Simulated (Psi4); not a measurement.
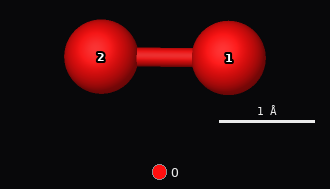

**Figure 1.** The structure (ball-and-stick view, seen at a tilt; atoms are numbered from 1 in the order of the input). Bond lengths as drawn: O–O 1.34 Å.

## O2 (charge −1): field calculation

The run: field calculation of O2 (superoxide), charge −1, multiplicity 2. Method and program: EDF2/may-cc-pVTZ, RKS, in an applied electric field, ddPCM solvent n-heptane (Psi4 1.11).

The geometry comes from this level: GFN2-xTB.

The input (o2.dat)
```
memory 1600 mb

molecule {
  -1 2
  O
  O 1 1.34148
  symmetry c1
  no_reorient
  no_com
}

set {
  basis may-cc-pVTZ
  reference rks
  perturb_h true
  perturb_with dipole
  perturb_dipole [0.0, 0.02, 0.0]
  ddx true
  ddx_model pcm
  ddx_solvent heptane
  ddx_radii_set uff
}

e, wfn = energy("edf2", return_wfn=True)
print_variables()
```

Machine: 1 thread of Intel Xeon (Granite Rapids), 64 GiB of memory available, shared host.

Command:
```bash
psi4 o2.dat o2.out -n 1
```

Log
```
Psi4 1.11 release

  PCM or DDX continuum solvation does not make use of molecular symmetry: further calculations in C1 point group.

   => Loading Basis Set <=

    Name: MAY-CC-PVTZ
    Role: ORBITAL
    Keyword: BASIS

         ---------------------------------------------------------
                                   SCF
                              RKS Reference
                        1 Threads,   1525 MiB Core
         ---------------------------------------------------------

  ==> Geometry <==

    Molecular point group: c1
    Full point group: D_inf_h

    Geometry (in Angstrom), charge = -1, multiplicity = 2:

       Center              X                  Y                   Z               Mass
    ------------   -----------------  -----------------  -----------------  -----------------
         O            0.000000000000     0.000000000000    -0.670740000000    15.994914619570
         O            0.000000000000     0.000000000000     0.670740000000    15.994914619570

  Running in c1 symmetry.

  Rotational constants: A = ************  B =      1.17132  C =      1.17132 [cm^-1]
  Rotational constants: A = ************  B =  35115.33892  C =  35115.33892 [MHz]
  Nuclear repulsion =   25.246251515400900

  Charge       = -1
  Multiplicity = 2
  Electrons    = 17
  Nalpha       = 9
  Nbeta        = 8

  ==> Algorithm <==

  SCF Algorithm Type is DF.
  DIIS enabled.
  MOM disabled.
  Fractional occupation disabled.
  Guess Type is SAD.
  Energy threshold   = 1.00e-06
  Density threshold  = 1.00e-06
  Integral threshold = 1.00e-12

  ==> Primary Basis <==

  Basis Set: MAY-CC-PVTZ
    Blend: MAY-CC-PVTZ
    Number of shells: 24
    Number of basis functions: 68
    Number of Cartesian functions: 78
    Spherical Harmonics?: true
    Max angular momentum: 3

RuntimeError:
Fatal Error: RHF: RHF reference is only for singlets.

Printing out the relevant lines from the Psithon --> Python processed input file:
    core.set_global_option("PERTURB_DIPOLE", [0.0, 0.02, 0.0])
    core.set_global_option("DDX", "true")
    core.set_global_option("DDX_MODEL", "pcm")
    core.set_global_option("DDX_SOLVENT", "heptane")
    core.set_global_option("DDX_RADII_SET", "uff")
--> e, wfn = energy("edf2", return_wfn=True)
    print_variables()

!----------------------------------------------------------------------------------!
!                                                                                  !
! Fatal Error: RHF: RHF reference is only for singlets.                            !
!                                                                                  !
!----------------------------------------------------------------------------------!

    Psi4 run time: 0:00:00.28
```

What the run reported

| quantity | value |
| --- | --- |
| outcome | refused by the program |

What went wrong

Some settings of this run were drawn to be unusual or wrong (reference set to RKS (from UKS)). The program refused the input: “Fatal Error: RHF: RHF reference is only for singlets.”

Timing: the Psi4 run behind this (2 atoms in its input) lasted 1.5 s of wall time on one thread of Intel Xeon 6975P-C (Granite Rapids). The machine was shared with other jobs.
